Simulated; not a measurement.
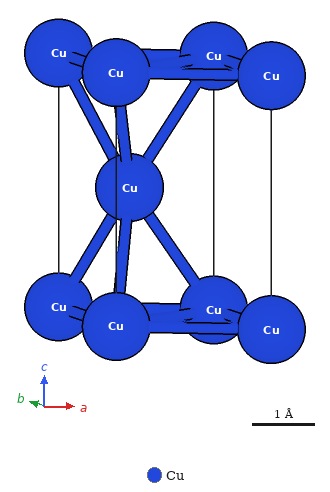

Fig. 1: The structure as given in the input (ball-and-stick view of the cell of the calculation, seen slightly off an axis). Near neighbours in the crystal (not all of them lie inside the picture): Cu has 12 Cu at 2.56 Å.

Run report: Cu, single-point calculation

System: Cu (2 atoms in the cell).
Method: DFT PBE, scalar-relativistic, plane waves, PAW, no spin polarisation.

The structure was built on a prototype by a generator; it need not be a known phase.

The program's output
```
Engine: dft, x86_64-unknown-linux-gnu
Pseudopotentials: kind: paw
Pseudopotential: Cu, paw, valence charge 19, recommended cutoff 420 eV (normal), Cu.paw
Functional definition: PBE
  parameter kappa = 0.804
  parameter beta = 0.06672455060314922
  exchange = pbe_x(kappa = kappa, mu = beta*pi^2/3)
  correlation = pbe_c(beta = beta)
Crystal: 2 atoms, lattice volume = 23.621 Å³
Basis set: ecut = 420 eV, 463 PW (Γ), exchange–correlation on 36×36×60 points (8 copies of the dense FFT grid, shifted against one another)
Bands: 23, of which v1, the nominal top of the filled ones, is band 19 counted from 1 (18 counted from 0)
Symmetry: 24 space group operations
Space group: P63/mmc (ITA 194), of the structure as read, at distance tolerance 2.9e-5 Å
k-points: 57 of 576
Non-local potential: Cu, projectors of the file, l = 0: 3, l = 1: 2, l = 2: 3, l = 3: 1
PAW form: soft (Blöchl's): semilocal exchange-correlation on the pseudo side does not see the compensation charge
PAW one-centre angular grid: Cu, 590 points (default); XC on 64 Gauss nodes
Initial density: superposition of atomic densities (neutral atoms: chi_scale 0, normalization atom), corrected by the library's trained network
Initial wavefunctions: pseudopotential atomic-orbital guess
Functional: x = pbe(κ = 0.804, μ = 0.2195149727645171), c = pbe(β = 0.06672455060314922)
SCF iter   1: F=—  HF=-13250.318735 eV  |F-HF|=—  |Δ(HF+E_count)|=         —  Δρ=2.03e-3  dr2=4.33e-4  ethr=1.77e-3  ⟨swp⟩=4.8  Hψ=4809  notcnv=0
preconditioner: auto → none  [metal: Δε(μ)=0.049 eV  Ē_g=10.815 eV  σ=0.100 eV  W_gap=0.26  n_scr=8 (ndim 8)  ℏωp=35.8 eV  f_vac=0.000  D(μ)=1.84/eV (n_scr^D=22)  sad-step TF]
SCF iter   2: F=—  HF=-13250.319049 eV  |F-HF|=—  |Δ(HF+E_count)|=   3.14e-4  Δρ=9.20e-4  dr2=8.26e-5  ethr=1.14e-6  ⟨swp⟩=2.5  Hψ=2985  notcnv=0
SCF iter   3: F=—  HF=-13250.319106 eV  |F-HF|=—  |Δ(HF+E_count)|=   5.69e-5  Δρ=3.47e-4  dr2=1.28e-5  ethr=2.17e-7  ⟨swp⟩=2.4  Hψ=1758  notcnv=0
SCF iter   4: F=—  HF=-13250.319111 eV  |F-HF|=—  |Δ(HF+E_count)|=   4.52e-6  Δρ=2.12e-5  dr2=2.45e-8  ethr=3.36e-8  ⟨swp⟩=2.1  Hψ=1774  notcnv=0
iter 5 did not close the SCF: its close was put off for the readings that it lacked (scf_convergence_deferred on its scf_iter line)
SCF iter   5: F=-13250.319111 eV  HF=-13250.319111 eV  |F-HF|=8.60e-10  |Δ(HF+E_count)|=   1.03e-7  Δρ=6.44e-6  dr2=3.02e-9  ethr=6.46e-11  ⟨swp⟩=2.0  Hψ=2339  notcnv=0
SCF iter   6: F=-13250.319111 eV  HF=-13250.319111 eV  |F-HF|=7.28e-12  |Δ(HF+E_count)|=   4.54e-9  Δρ=3.56e-7  dr2=1.24e-11  ethr=7.95e-12  ⟨swp⟩=2.5  Hψ=4195  notcnv=0
SCF 1 converged in 6 iterations: F = -13250.319111 eV  dr2 = 1.24e-11
  greatest PAW one-centre occupation: 1.000 electrons in one spin orbital (limit 2), on the Cu atom at site 1 (counted from 0), in its partial waves of l = 0
SCF converged after 6 iterations
Free energy (F): -13250.319111 eV
Harris-Foulkes:  -13250.319111 eV  (|F-HF|=7.28e-12)
Internal energy: -13250.309857 eV  (E = F + TS)
E sigma→0 (E₀):  -13250.314484 eV
Entropy (-TS):   -0.009254 eV (-4.627 meV/atom)
Fermi energy:    16.633298 eV
--- Per-component energies (eV) ---
  E_band       = -718.917849
  E_kinetic    = 599.860033
  E_local      = -8100.641231  (includes V_loc(G=0)·N_el)
  E_nonlocal   = 779.297401
  E_hartree    = 3568.414178
  E_xc         = -179.199112
  E_vxc        = -231.259679  (∫ρ·V_xc dr)
  E_paw        = -3325.394833  (= ΣΔE_a)
  E_vpaw       = -903.003581  (= ΣTr[D̂ρ^β])
  E_aug_tail   = 0.000486  (compensation charges beyond the density's cutoff)
  E_ewald      = -6592.646779
  E_smearing   = -0.009254  (= −TS)
  E_closure    = 0.000000  (closes the sum)
  Σ components = -13250.319111   (vs F -13250.319111, Δ=0.00e0)
--- Forces (eV/Å), atoms counted from 1 ---
  atom   1  Cu     0.00000000     0.00000000     0.00000000
  atom   2  Cu    -0.00000000     0.00000000     0.00000000
  max |Σ_I F_I| component: 4.63e-18 eV/Å
--- Stress (GPa, compression-positive) ---
        1.958786       0.000000       0.000000
        0.000000       1.958786       0.000000
        0.000000       0.000000       1.718694
  P = ⅓ Tr σ = 1.8788 GPa (18.788 kbar)
--- Band table (eV; the first three rows and the last of 57) ---
  k-point 0: bands = ["-95.8170", "-95.8032", "-53.2385", "-53.1434", "-53.1434", "-53.1311", "-53.1272", "-53.1272", "7.3566", "11.6688", "13.7490", "13.8149", "13.8149", "14.0246", "14.0246", "14.3079", "14.3079", "15.0622", "15.0622", "15.7170", "20.5131", "38.1175", "38.3711"]
  k-point 1: bands = ["-95.8150", "-95.8053", "-53.2229", "-53.1469", "-53.1410", "-53.1410", "-53.1296", "-53.1296", "7.9207", "11.2102", "13.6470", "13.7489", "13.7489", "13.9263", "13.9263", "14.1450", "14.5178", "14.5178", "15.0226", "15.0226", "23.6373", "35.5361", "38.2357"]
  k-point 2: bands = ["-95.8102", "-95.8102", "-53.1850", "-53.1850", "-53.1353", "-53.1353", "-53.1353", "-53.1353", "9.4829", "9.4829", "13.5070", "13.5070", "13.7732", "13.7732", "13.7732", "13.7732", "14.8375", "14.8375", "14.8375", "14.8375", "29.1787", "29.1787", "38.8051"]
  k-point 56: bands = ["-95.7999", "-95.7999", "-53.2150", "-53.2150", "-53.1926", "-53.1926", "-53.1517", "-53.1517", "12.8569", "12.8569", "12.9690", "12.9690", "13.4908", "13.4908", "14.3083", "14.3083", "15.0894", "15.0894", "20.7915", "20.7915", "22.2871", "22.2871", "23.6144"]
```

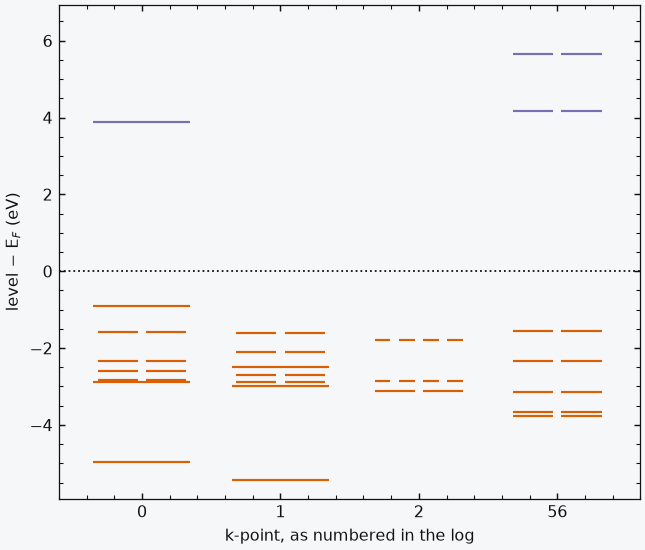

Fig. 2: Kohn–Sham levels near the Fermi level (dotted) at the few k-points that the log prints; levels within 0.02 eV of each other stand side by side. The system is metallic on the full mesh.

This output came from the following input.

Input file
```yaml
crystal:
  lattice:
    - [2.556191, 0.0, 0.0]
    - [-1.278096, 2.213726, 0.0]
    - [0.0, 0.0, 4.174242]
  atoms:
    - { symbol: Cu, position: [0.0, 0.0, 0.0] }
    - { symbol: Cu, position: [0.33333333, 0.66666667, 0.5] }
basis:
  ecutwfc: 420
kpoints:
  mp_grid: { grid: [12, 12, 4] }
hamiltonian:
  xc: pbe
scf:
  occupations: { method: gaussian, width: 0.1 }
output:
  forces: true
  stress: true
  eigenvalues: true
```

Launch command:
```bash
dft run input.yaml --threads 1 --pin off --max-ram 2560MiB --backend cpu --events-out ev --progress --plain --runs-dir out
```

Key numbers

```json
{"quantity": "outcome", "value": "converged"}
{"quantity": "space group (tolerance 0.01 Å)", "value": "P6₃/mmc (194)"}
{"quantity": "electrons treated", "value": "38"}
{"quantity": "free energy", "value": "−13250.3191 eV"}
{"quantity": "Fermi energy", "value": "16.633 eV"}
{"quantity": "gap on the k-point mesh", "value": "none (metallic)"}
{"quantity": "pressure", "value": "1.88 GPa"}
{"quantity": "largest force (length of the vector)", "value": "under 0.001 eV/Å"}
{"quantity": "hardware", "value": "1 thread of Intel Xeon @ 2.50GHz (Skylake/Cascade Lake), 189 GiB of memory available, shared host"}
{"quantity": "wall time", "value": "6.5 s (CPU time 4.2 s; the host was busy)"}
{"quantity": "peak memory", "value": "0.32 GiB"}
```
